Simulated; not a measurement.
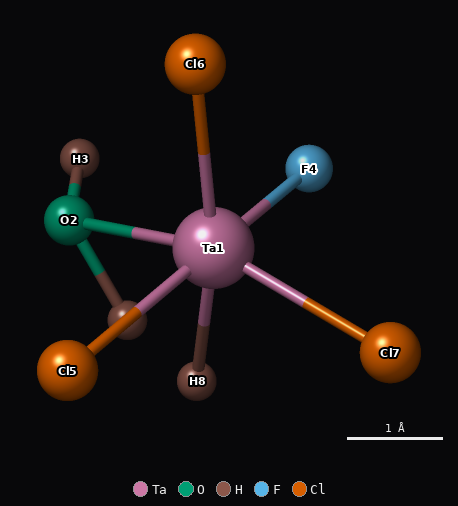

Fig. 1: The structure as given in the input (ball-and-stick view, seen at a tilt; atoms are numbered from 1 in the order of the input). Sticks mark near contacts.

Run report: TaH$_{3}$Cl$_{3}$OF, molecular dynamics (part 1 of 2)

The run: molecular dynamics of TaH$_{3}$Cl$_{3}$OF. Method and program: RHF/def2-SVP.

It belongs to a series of runs on one base structure; here: dynamics from the highest image of the converged band. Figures and captions count atoms from 1; the log counts them from 0 in places.

Input
```yaml
crystal:
  periodic: [false, false, false]
  atoms:
    - { symbol: Ta, position_ang: [-0.036529, -0.251925, -0.170107] }
    - { symbol: O, position_ang: [2.028409, -0.013778, -0.259832] }
    - { symbol: H, position_ang: [2.520144, 0.120462, 0.542947] }
    - { symbol: F, position_ang: [0.381152, -0.677752, 1.617359] }
    - { symbol: Cl, position_ang: [-0.019111, -0.022552, -2.490394] }
    - { symbol: Cl, position_ang: [-0.702369, 1.908714, 0.339837] }
    - { symbol: Cl, position_ang: [-1.948183, -1.541189, -0.100867] }
    - { symbol: H, position_ang: [0.98782, -1.889962, -0.52123] }
    - { symbol: H, position_ang: [1.729368, -1.208417, -0.430913] }
basis:
  gaussian: { orbitals: def2-SVP }
hamiltonian:
  xc: hf
md:
  timestep: 0.5
  n_steps: 74
  ensemble: nve
  temperature: 300.0
  initial_velocities: maxwell_boltzmann
  seed: 2743
```

Run on 2 threads of AMD EPYC (Zen 3), 32 GiB of memory available, shared host.

Command:
```bash
dft run input.yaml --threads 2 --pin off --max-ram 3072MiB --backend cpu --events-out ev --progress --plain --runs-dir out
```

What the program printed
```
Engine: dft, x86_64-unknown-linux-gnu
Functional definition: HF
  exchange = exact_x
  correlation = 0
1309 factors; integrals over basis functions are off by at most 3.3e-4 eV
mean field evaluation 1: about -43818.4090 eV, gradient 5.5e1 eV
mean field evaluation 2: about -43818.5929 eV, gradient 5.5e1 eV
mean field evaluation 4: about -43825.2051 eV, gradient 4.0e0 eV
mean field evaluation 8: about -43825.2779 eV, gradient 5.5e-1 eV
mean field -43825.27932669 eV, -1610.5493094147 hartree, gradient 6.7e-5 eV, S^2 0.000000; 0 other end points of the search recorded, 0 dependent functions left out
the calculation of the forces begins
reference -43825.27932669 eV, -1610.5493094147 hartree; 42, 42 occupied and 87, 87 virtual orbitals, 1309 factors
md step     0: t =     0.00 fs  T =   300.0 K  F+E_penalty+E_count = -43825.27932669 eV  E_kin = 0.271446 eV  conserved = -43825.00788069 eV  (39 SCF iters)
these checks for a lower state are left out or cut short: starts, cluster_reference, orbital_swaps, neighbouring_geometries, increment
1309 factors; integrals over basis functions are off by at most 3.3e-4 eV
mean field evaluation 16: about -43825.2698 eV, gradient 1.2e0 eV
mean field -43825.27331409 eV, -1610.5490884555 hartree, gradient 1.4e-5 eV, S^2 0.000000; 0 other end points of the search recorded, 0 dependent functions left out
the calculation of the forces begins
reference -43825.27331409 eV, -1610.5490884555 hartree; 42, 42 occupied and 87, 87 virtual orbitals, 1309 factors
md step     1: t =     0.50 fs  T =   293.6 K  F+E_penalty+E_count = -43825.27331409 eV  E_kin = 0.265676 eV  conserved = -43825.00763794 eV  (42 SCF iters)
[... from here on the SCF iterations and repeated set-up lines of each step are left out, up to the last step ...]
md step     2: t =     1.00 fs  T =   277.8 K  F+E_penalty+E_count = -43825.25857640 eV  E_kin = 0.251371 eV  conserved = -43825.00720498 eV  (42 SCF iters)
md step     3: t =     1.50 fs  T =   259.6 K  F+E_penalty+E_count = -43825.24166378 eV  E_kin = 0.234869 eV  conserved = -43825.00679465 eV  (41 SCF iters)
md step     4: t =     2.00 fs  T =   245.8 K  F+E_penalty+E_count = -43825.22894052 eV  E_kin = 0.222387 eV  conserved = -43825.00655400 eV  (41 SCF iters)
md step     5: t =     2.50 fs  T =   240.5 K  F+E_penalty+E_count = -43825.22418295 eV  E_kin = 0.217637 eV  conserved = -43825.00654558 eV  (42 SCF iters)
md step     6: t =     3.00 fs  T =   244.0 K  F+E_penalty+E_count = -43825.22752807 eV  E_kin = 0.220777 eV  conserved = -43825.00675097 eV  (42 SCF iters)
md step     7: t =     3.50 fs  T =   252.8 K  F+E_penalty+E_count = -43825.23578107 eV  E_kin = 0.228710 eV  conserved = -43825.00707081 eV  (42 SCF iters)
md step     8: t =     4.00 fs  T =   261.7 K  F+E_penalty+E_count = -43825.24407560 eV  E_kin = 0.236750 eV  conserved = -43825.00732521 eV  (42 SCF iters)
md step     9: t =     4.50 fs  T =   266.8 K  F+E_penalty+E_count = -43825.24875127 eV  E_kin = 0.241448 eV  conserved = -43825.00730328 eV  (41 SCF iters)
md step    10: t =     5.00 fs  T =   269.3 K  F+E_penalty+E_count = -43825.25056272 eV  E_kin = 0.243669 eV  conserved = -43825.00689409 eV  (42 SCF iters)
md step    11: t =     5.50 fs  T =   276.2 K  F+E_penalty+E_count = -43825.25617323 eV  E_kin = 0.249927 eV  conserved = -43825.00624635 eV  (42 SCF iters)
md step    12: t =     6.00 fs  T =   298.3 K  F+E_penalty+E_count = -43825.27571046 eV  E_kin = 0.269948 eV  conserved = -43825.00576200 eV  (42 SCF iters)
md step    13: t =     6.50 fs  T =   343.7 K  F+E_penalty+E_count = -43825.31675319 eV  E_kin = 0.310948 eV  conserved = -43825.00580532 eV  (41 SCF iters)
md step    14: t =     7.00 fs  T =   411.8 K  F+E_penalty+E_count = -43825.37903783 eV  E_kin = 0.372638 eV  conserved = -43825.00639962 eV  (41 SCF iters)
md step    15: t =     7.50 fs  T =   493.9 K  F+E_penalty+E_count = -43825.45418113 eV  E_kin = 0.446890 eV  conserved = -43825.00729111 eV  (41 SCF iters)
md step    16: t =     8.00 fs  T =   576.2 K  F+E_penalty+E_count = -43825.52957685 eV  E_kin = 0.521315 eV  conserved = -43825.00826167 eV  (42 SCF iters)
md step    17: t =     8.50 fs  T =   644.3 K  F+E_penalty+E_count = -43825.59215598 eV  E_kin = 0.582959 eV  conserved = -43825.00919664 eV  (42 SCF iters)
md step    18: t =     9.00 fs  T =   686.5 K  F+E_penalty+E_count = -43825.63090171 eV  E_kin = 0.621133 eV  conserved = -43825.00976885 eV  (42 SCF iters)
md step    19: t =     9.50 fs  T =   699.5 K  F+E_penalty+E_count = -43825.64210582 eV  E_kin = 0.632877 eV  conserved = -43825.00922894 eV  (42 SCF iters)
md step    20: t =    10.00 fs  T =   698.6 K  F+E_penalty+E_count = -43825.63922764 eV  E_kin = 0.632067 eV  conserved = -43825.00716066 eV  (42 SCF iters)
md step    21: t =    10.50 fs  T =   719.6 K  F+E_penalty+E_count = -43825.65604025 eV  E_kin = 0.651071 eV  conserved = -43825.00496911 eV  (40 SCF iters)
md step    22: t =    11.00 fs  T =   794.8 K  F+E_penalty+E_count = -43825.72451044 eV  E_kin = 0.719164 eV  conserved = -43825.00534630 eV  (41 SCF iters)
md step    23: t =    11.50 fs  T =   916.7 K  F+E_penalty+E_count = -43825.83813915 eV  E_kin = 0.829426 eV  conserved = -43825.00871281 eV  (40 SCF iters)
md step    24: t =    12.00 fs  T =  1033.8 K  F+E_penalty+E_count = -43825.94765511 eV  E_kin = 0.935431 eV  conserved = -43825.01222442 eV  (41 SCF iters)
md step    25: t =    12.50 fs  T =  1091.5 K  F+E_penalty+E_count = -43826.00089428 eV  E_kin = 0.987569 eV  conserved = -43825.01332565 eV  (41 SCF iters)
md step    26: t =    13.00 fs  T =  1070.3 K  F+E_penalty+E_count = -43825.98033592 eV  E_kin = 0.968435 eV  conserved = -43825.01190057 eV  (41 SCF iters)
md step    27: t =    13.50 fs  T =   991.9 K  F+E_penalty+E_count = -43825.90680226 eV  E_kin = 0.897517 eV  conserved = -43825.00928502 eV  (41 SCF iters)
md step    28: t =    14.00 fs  T =   899.0 K  F+E_penalty+E_count = -43825.82035582 eV  E_kin = 0.813459 eV  conserved = -43825.00689646 eV  (41 SCF iters)
md step    29: t =    14.50 fs  T =   832.1 K  F+E_penalty+E_count = -43825.75848900 eV  E_kin = 0.752914 eV  conserved = -43825.00557458 eV  (41 SCF iters)
md step    30: t =    15.00 fs  T =   814.8 K  F+E_penalty+E_count = -43825.74264109 eV  E_kin = 0.737217 eV  conserved = -43825.00542399 eV  (44 SCF iters)
md step    31: t =    15.50 fs  T =   850.7 K  F+E_penalty+E_count = -43825.77584316 eV  E_kin = 0.769743 eV  conserved = -43825.00609999 eV  (43 SCF iters)
md step    32: t =    16.00 fs  T =   928.6 K  F+E_penalty+E_count = -43825.84745821 eV  E_kin = 0.840183 eV  conserved = -43825.00727522 eV  (43 SCF iters)
md step    33: t =    16.50 fs  T =  1027.3 K  F+E_penalty+E_count = -43825.93831842 eV  E_kin = 0.929508 eV  conserved = -43825.00881073 eV  (44 SCF iters)
md step    34: t =    17.00 fs  T =  1119.7 K  F+E_penalty+E_count = -43826.02362171 eV  E_kin = 1.013122 eV  conserved = -43825.01050017 eV  (42 SCF iters)
md step    35: t =    17.50 fs  T =  1177.5 K  F+E_penalty+E_count = -43826.07707228 eV  E_kin = 1.065410 eV  conserved = -43825.01166211 eV  (43 SCF iters)
md step    36: t =    18.00 fs  T =  1183.2 K  F+E_penalty+E_count = -43826.08171885 eV  E_kin = 1.070570 eV  conserved = -43825.01114923 eV  (44 SCF iters)
md step    37: t =    18.50 fs  T =  1146.8 K  F+E_penalty+E_count = -43826.04617315 eV  E_kin = 1.037676 eV  conserved = -43825.00849704 eV  (43 SCF iters)
md step    38: t =    19.00 fs  T =  1109.0 K  F+E_penalty+E_count = -43826.00901255 eV  E_kin = 1.003405 eV  conserved = -43825.00560713 eV  (43 SCF iters)
md step    39: t =    19.50 fs  T =  1110.4 K  F+E_penalty+E_count = -43826.01035238 eV  E_kin = 1.004744 eV  conserved = -43825.00560839 eV  (43 SCF iters)
md step    40: t =    20.00 fs  T =  1150.2 K  F+E_penalty+E_count = -43826.04933258 eV  E_kin = 1.040696 eV  conserved = -43825.00863624 eV  (43 SCF iters)
md step    41: t =    20.50 fs  T =  1183.8 K  F+E_penalty+E_count = -43826.08261255 eV  E_kin = 1.071140 eV  conserved = -43825.01147229 eV  (41 SCF iters)
md step    42: t =    21.00 fs  T =  1167.7 K  F+E_penalty+E_count = -43826.06838380 eV  E_kin = 1.056594 eV  conserved = -43825.01178945 eV  (41 SCF iters)
md step    43: t =    21.50 fs  T =  1094.9 K  F+E_penalty+E_count = -43826.00061932 eV  E_kin = 0.990664 eV  conserved = -43825.00995569 eV  (42 SCF iters)
md step    44: t =    22.00 fs  T =   992.7 K  F+E_penalty+E_count = -43825.90582717 eV  E_kin = 0.898246 eV  conserved = -43825.00758093 eV  (43 SCF iters)
md step    45: t =    22.50 fs  T =   899.6 K  F+E_penalty+E_count = -43825.81994293 eV  E_kin = 0.813975 eV  conserved = -43825.00596762 eV  (41 SCF iters)
md step    46: t =    23.00 fs  T =   843.1 K  F+E_penalty+E_count = -43825.76836257 eV  E_kin = 0.762849 eV  conserved = -43825.00551328 eV  (43 SCF iters)
md step    47: t =    23.50 fs  T =   832.4 K  F+E_penalty+E_count = -43825.75905126 eV  E_kin = 0.753147 eV  conserved = -43825.00590410 eV  (44 SCF iters)
md step    48: t =    24.00 fs  T =   861.7 K  F+E_penalty+E_count = -43825.78640808 eV  E_kin = 0.779690 eV  conserved = -43825.00671759 eV  (43 SCF iters)
md step    49: t =    24.50 fs  T =   916.9 K  F+E_penalty+E_count = -43825.83741648 eV  E_kin = 0.829610 eV  conserved = -43825.00780606 eV  (42 SCF iters)
md step    50: t =    25.00 fs  T =   978.4 K  F+E_penalty+E_count = -43825.89446509 eV  E_kin = 0.885312 eV  conserved = -43825.00915333 eV  (42 SCF iters)
md step    51: t =    25.50 fs  T =  1023.7 K  F+E_penalty+E_count = -43825.93668849 eV  E_kin = 0.926282 eV  conserved = -43825.01040673 eV  (43 SCF iters)
md step    52: t =    26.00 fs  T =  1034.2 K  F+E_penalty+E_count = -43825.94632840 eV  E_kin = 0.935756 eV  conserved = -43825.01057265 eV  (44 SCF iters)
md step    53: t =    26.50 fs  T =  1011.1 K  F+E_penalty+E_count = -43825.92351701 eV  E_kin = 0.914850 eV  conserved = -43825.00866664 eV  (43 SCF iters)
md step    54: t =    27.00 fs  T =   986.9 K  F+E_penalty+E_count = -43825.89853166 eV  E_kin = 0.892930 eV  conserved = -43825.00560159 eV  (44 SCF iters)
md step    55: t =    27.50 fs  T =  1007.0 K  F+E_penalty+E_count = -43825.91583054 eV  E_kin = 0.911176 eV  conserved = -43825.00465472 eV  (43 SCF iters)
md step    56: t =    28.00 fs  T =  1083.6 K  F+E_penalty+E_count = -43825.98795011 eV  E_kin = 0.980427 eV  conserved = -43825.00752324 eV  (43 SCF iters)
md step    57: t =    28.50 fs  T =  1173.6 K  F+E_penalty+E_count = -43826.07330979 eV  E_kin = 1.061861 eV  conserved = -43825.01144884 eV  (44 SCF iters)
md step    58: t =    29.00 fs  T =  1217.2 K  F+E_penalty+E_count = -43826.11423974 eV  E_kin = 1.101308 eV  conserved = -43825.01293206 eV  (43 SCF iters)
md step    59: t =    29.50 fs  T =  1188.8 K  F+E_penalty+E_count = -43826.08712946 eV  E_kin = 1.075644 eV  conserved = -43825.01148594 eV  (44 SCF iters)
md step    60: t =    30.00 fs  T =  1108.6 K  F+E_penalty+E_count = -43826.01193350 eV  E_kin = 1.003058 eV  conserved = -43825.00887507 eV  (44 SCF iters)
md step    61: t =    30.50 fs  T =  1017.6 K  F+E_penalty+E_count = -43825.92767134 eV  E_kin = 0.920776 eV  conserved = -43825.00689555 eV  (43 SCF iters)
md step    62: t =    31.00 fs  T =   949.7 K  F+E_penalty+E_count = -43825.86546232 eV  E_kin = 0.859310 eV  conserved = -43825.00615189 eV  (43 SCF iters)
md step    63: t =    31.50 fs  T =   919.5 K  F+E_penalty+E_count = -43825.83821297 eV  E_kin = 0.831983 eV  conserved = -43825.00622952 eV  (44 SCF iters)
md step    64: t =    32.00 fs  T =   927.1 K  F+E_penalty+E_count = -43825.84548826 eV  E_kin = 0.838868 eV  conserved = -43825.00662018 eV  (44 SCF iters)
md step    65: t =    32.50 fs  T =   965.4 K  F+E_penalty+E_count = -43825.88078590 eV  E_kin = 0.873521 eV  conserved = -43825.00726471 eV  (44 SCF iters)
md step    66: t =    33.00 fs  T =  1022.0 K  F+E_penalty+E_count = -43825.93308677 eV  E_kin = 0.924750 eV  conserved = -43825.00833670 eV  (43 SCF iters)
md step    67: t =    33.50 fs  T =  1078.2 K  F+E_penalty+E_count = -43825.98527203 eV  E_kin = 0.975569 eV  conserved = -43825.00970276 eV  (44 SCF iters)
md step    68: t =    34.00 fs  T =  1112.3 K  F+E_penalty+E_count = -43826.01702907 eV  E_kin = 1.006459 eV  conserved = -43825.01056967 eV  (45 SCF iters)
md step    69: t =    34.50 fs  T =  1113.0 K  F+E_penalty+E_count = -43826.01691677 eV  E_kin = 1.007084 eV  conserved = -43825.00983326 eV  (43 SCF iters)
md step    70: t =    35.00 fs  T =  1094.0 K  F+E_penalty+E_count = -43825.99736260 eV  E_kin = 0.989849 eV  conserved = -43825.00751397 eV  (43 SCF iters)
md step    71: t =    35.50 fs  T =  1089.9 K  F+E_penalty+E_count = -43825.99205971 eV  E_kin = 0.986177 eV  conserved = -43825.00588245 eV  (43 SCF iters)
md step    72: t =    36.00 fs  T =  1122.8 K  F+E_penalty+E_count = -43826.02317342 eV  E_kin = 1.015923 eV  conserved = -43825.00725038 eV  (44 SCF iters)
```

Timing: the run behind this (9 atoms in its input) took 4.2 min on 2 threads of AMD EPYC 7R43 (Zen 3). The machine was shared, so the time is rough. The program was a development build.
